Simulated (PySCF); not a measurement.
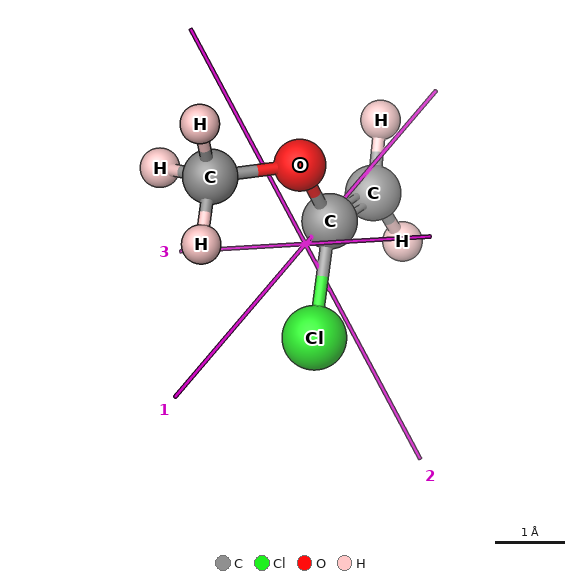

The three principal axes of inertia are drawn and numbered. Distant atoms are faded towards the background colour. The geometry was computed by an optimisation with PBE0-D3(BJ)/def2-SVP. No frequency run is at hand to confirm it as a minimum. Masses are those of the most abundant isotopes; constants are for the rigid equilibrium geometry.

Question: Which line is the a axis (least moment of inertia), which b and which c?

Answer: a is line 2, b is line 1, c is line 3; the moments are 94.4, 137, 219 u Å².

Question: Classify the rotor and give the rotational constants (MHz).

Answer: An asymmetric top (C1): A = 5354, B = 3700, C = 2305 MHz. Ray's parameter κ is −0.09, midway between the limits.

Time and hardware: the PBE0-D3(BJ)/def2-SVP geometry optimisation behind this (10 atoms in its input) took 25 s (wall time) on one thread (processor not recorded).
